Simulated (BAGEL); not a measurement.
# C2H6Cl2Si (dichlorodimethylsilane): a chain of runs

Aim: the energy (HF/6-31G*), then the energy (NEVPT2(2,2)/6-31G*) of C2H6Cl2Si (dichlorodimethylsilane). 

The calculation is run with BAGEL 1.2.2.

1 further run of the same task is left out (set aside as unsound or not needed).

## (1) Starting point

C2H6Cl2Si: 11 atoms, total charge 0, spin state singlet. SMILES: `C[Si](C)(Cl)Cl`. One bond was lengthened or shortened from a relaxed shape.

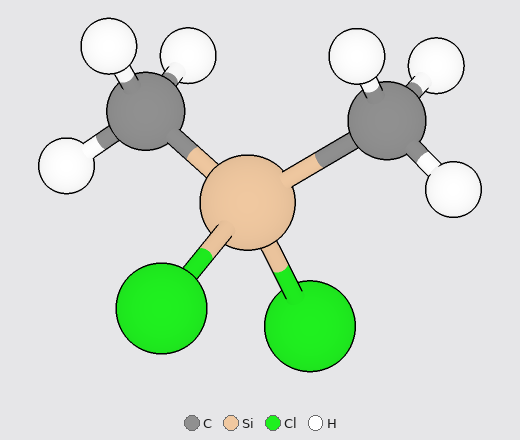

The structure, seen from a chosen angle (carbon grey, silicon light orange, chlorine green, hydrogen white).

## (2) The energy at HF/6-31G(d) (density fitting with svp-jkfit, spherical functions) (run 1)

Input file calc.json:

```json
{ "bagel": [

{
  "title": "molecule",
  "basis": "6-31gs.json",
  "df_basis": "svp-jkfit",
  "angstrom": true,
  "geometry": [
    { "atom": "C", "xyz": [   -1.270117,    0.087179,    0.641586 ] },
    { "atom": "Si", "xyz": [    0.254103,    0.227629,   -0.398434 ] },
    { "atom": "C", "xyz": [    1.413930,   -0.753620,    0.009340 ] },
    { "atom": "Cl", "xyz": [   -0.253167,   -0.133591,   -2.360084 ] },
    { "atom": "Cl", "xyz": [    0.955063,    2.159069,   -0.279714 ] },
    { "atom": "H", "xyz": [   -1.036217,    0.302929,    1.686946 ] },
    { "atom": "H", "xyz": [   -2.030297,    0.793699,    0.303806 ] },
    { "atom": "H", "xyz": [   -1.681657,   -0.922921,    0.575466 ] },
    { "atom": "H", "xyz": [    1.724400,   -0.565080,    1.039920 ] },
    { "atom": "H", "xyz": [    2.278000,   -0.616910,   -0.643230 ] },
    { "atom": "H", "xyz": [    1.078600,   -1.790430,   -0.071900 ] }
  ]
},
{ "title": "hf" },
{ "title": "print", "file": "orbitals.molden", "orbitals": true }

]}
```

The basis set 6-31G* is read from a file made from the Basis Set Exchange's data (not shown).

On the command line:

```
$ BAGEL_NUM_THREADS=1 BAGEL calc.json > calc.out
```

The program printed:

```text
* using 1 threads per process

  ===============================================================
  ===============================================================

  *** Geometry ***

  { "atom" : "C", "xyz" : [     -2.400173,      0.164744,      1.212422 ] },
  { "atom" : "Si", "xyz" : [      0.480185,      0.430156,     -0.752931 ] },
  { "atom" : "C", "xyz" : [      2.671940,     -1.424135,      0.017650 ] },
  { "atom" : "Cl", "xyz" : [     -0.478416,     -0.252450,     -4.459912 ] },
  { "atom" : "Cl", "xyz" : [      1.804808,      4.080049,     -0.528583 ] },
  { "atom" : "H", "xyz" : [     -1.958166,      0.572453,      3.187866 ] },
  { "atom" : "H", "xyz" : [     -3.836705,      1.499874,      0.574110 ] },
  { "atom" : "H", "xyz" : [     -3.177871,     -1.744068,      1.087473 ] },
  { "atom" : "H", "xyz" : [      3.258644,     -1.067846,      1.965164 ] },
  { "atom" : "H", "xyz" : [      4.304796,     -1.165791,     -1.215529 ] },
  { "atom" : "H", "xyz" : [      2.038259,     -3.383422,     -0.135871 ] },

  Number of auxiliary basis functions:      642

  Since a DF basis is specified, we compute 2- and 3-index integrals:
    o Being stored without compression. Storage requirement is 0.045 GB

  Number of basis functions:       94
  Number of electrons      :       66

    * METHOD: MOLECULE                             0.33

  *** RHF ***

  === Nuclear Repulsion ===
   374.3154116787

      * DIIS with orbital gradients will be used.

  === RHF iteration (6-31gs.json) ===
      0      -1287.06474866          0.01115808           0.10
      1      -1287.17528146          0.00386476           0.09
      2      -1287.18734326          0.00095782           0.09
      3      -1287.18830833          0.00015063           0.10
      4      -1287.18833199          0.00003999           0.10
      5      -1287.18833458          0.00001040           0.10
      6      -1287.18833472          0.00000272           0.09
      7      -1287.18833474          0.00000084           0.09
      8      -1287.18833474          0.00000018           0.09
      9      -1287.18833474          0.00000006           0.10
     10      -1287.18833474          0.00000002           0.09
     11      -1287.18833474          0.00000000           0.09
    * SCF iteration converged.

    * Permanent dipole moment:
           (   -0.093507,     0.916891,    -0.956134) a.u.

    * METHOD: HF                                   1.35

    * METHOD: PRINT                                0.01

  ===============================================================
```

It took 1.9 s on 1 thread of AMD EPYC 9R45 (Zen 5), shared host; peak memory 0.19 GiB.

## (3) A single-point energy at NEVPT2(2,2)/6-31G(d) (density fitting with svp-jkfit, spherical functions) (run 2)

Input file nevpt2.json:

```json
{ "bagel" : [

{
  "title" : "molecule",
  "basis" : "6-31gs.json",
  "df_basis" : "svp-jkfit",
  "angstrom" : "true",
  "geometry" : [
    { "atom" : "C", "xyz" : [   -1.270117,    0.087179,    0.641586 ] },
    { "atom" : "Si", "xyz" : [    0.254103,    0.227629,   -0.398434 ] },
    { "atom" : "C", "xyz" : [    1.413930,   -0.753620,    0.009340 ] },
    { "atom" : "Cl", "xyz" : [   -0.253167,   -0.133591,   -2.360084 ] },
    { "atom" : "Cl", "xyz" : [    0.955063,    2.159069,   -0.279714 ] },
    { "atom" : "H", "xyz" : [   -1.036217,    0.302929,    1.686946 ] },
    { "atom" : "H", "xyz" : [   -2.030297,    0.793699,    0.303806 ] },
    { "atom" : "H", "xyz" : [   -1.681657,   -0.922921,    0.575466 ] },
    { "atom" : "H", "xyz" : [    1.724400,   -0.565080,    1.039920 ] },
    { "atom" : "H", "xyz" : [    2.278000,   -0.616910,   -0.643230 ] },
    { "atom" : "H", "xyz" : [    1.078600,   -1.790430,   -0.071900 ] }
  ]
},
{
  "title" : "hf",
  "charge" : 0
},
{
  "title" : "nevpt2",
  "nstate" : 1,
  "nact" : 2,
  "nclosed" : 32,
  "charge" : 0,
  "active" : [20, 34],
  "maxiter" : 200,
  "natocc" : "true",
  "ncore" : 17
},
{
  "title" : "print",
  "file" : "orbitals.molden",
  "orbitals" : "true"
}

]}
```

The basis set 6-31G* is read from a file made from the Basis Set Exchange's data (not shown).

On the command line:

```
$ BAGEL_NUM_THREADS=1 BAGEL nevpt2.json > nevpt2.out
```

The program printed:

```text
* using 1 threads per process

  ===============================================================
  ===============================================================

  *** Geometry ***

  { "atom" : "C", "xyz" : [     -2.400173,      0.164744,      1.212422 ] },
  { "atom" : "Si", "xyz" : [      0.480185,      0.430156,     -0.752931 ] },
  { "atom" : "C", "xyz" : [      2.671940,     -1.424135,      0.017650 ] },
[... 7 lines of this table left out ...]
  { "atom" : "H", "xyz" : [      2.038259,     -3.383422,     -0.135871 ] },

  Number of auxiliary basis functions:      642

  Since a DF basis is specified, we compute 2- and 3-index integrals:
    o Being stored without compression. Storage requirement is 0.045 GB

  Number of basis functions:       94
  Number of electrons      :       66

    * METHOD: MOLECULE                             0.32

  *** RHF ***

[... 11 lines left out ...]
    * SCF iteration converged.
[... 1 line left out ...]
    * Permanent dipole moment:
[... 22 lines left out ...]
      0  0     -1287.18841828     1.76e-05      0.02

      1  0     -1287.19007402     1.43e-04      0.36
[... 23 lines of this table left out ...]
     13  0     -1287.19745481     6.37e-09      0.45

    * Second-order optimization converged. *

     guess   0:   closed 1.                   open ..

  === FCI iteration ===

      0  0     -1287.18828096     6.72e-02      0.00
      1  0     -1287.19743447     2.36e-03      0.00
      2  0 *   -1287.19745481     2.00e-15      0.00

     * ci vector, state   0, <S^2> = 0.0000
       2.     0.9976787466
       .2    -0.0680963917

  === DF-NEVPT2 calculation ===

    * 3-index integral transformation done
    * assembly done

      NEVPT2 correlation energy:   -0.5869072929      0.15

          (+0)     -0.5304083467
          (+0)'    -0.0226307377
          (+1)     -0.0025339635
          (+1)'    -0.0000000000
          (+2)     -0.0005842686
          (-1)     -0.0254742259
          (-1)'     0.0000000000
          (-2)     -0.0052757505

      NEVPT2 total energy:       -1287.7843621019

    * METHOD: NEVPT2                               7.83

    * METHOD: PRINT                                0.01

  ===============================================================
```

It took 9.9 s on 1 thread of AMD EPYC 9R45 (Zen 5), shared host; peak memory 0.2 GiB.

## (4) Summary of results

| quantity | value |
| --- | --- |
| run 1, HF/6-31G*: total energy | -1287.18833 Eh |
| run 1, HF/6-31G*: dipole moment | 3.38 D |
| run 1, HF/6-31G*: HOMO energy | -12.01 eV |
| run 1, HF/6-31G*: LUMO energy | 5.21 eV |
| run 1, HF/6-31G*: HOMO–LUMO gap | 17.22 eV |
| run 2, NEVPT2(2,2)/6-31G*: total energy | -1287.78436 Eh |
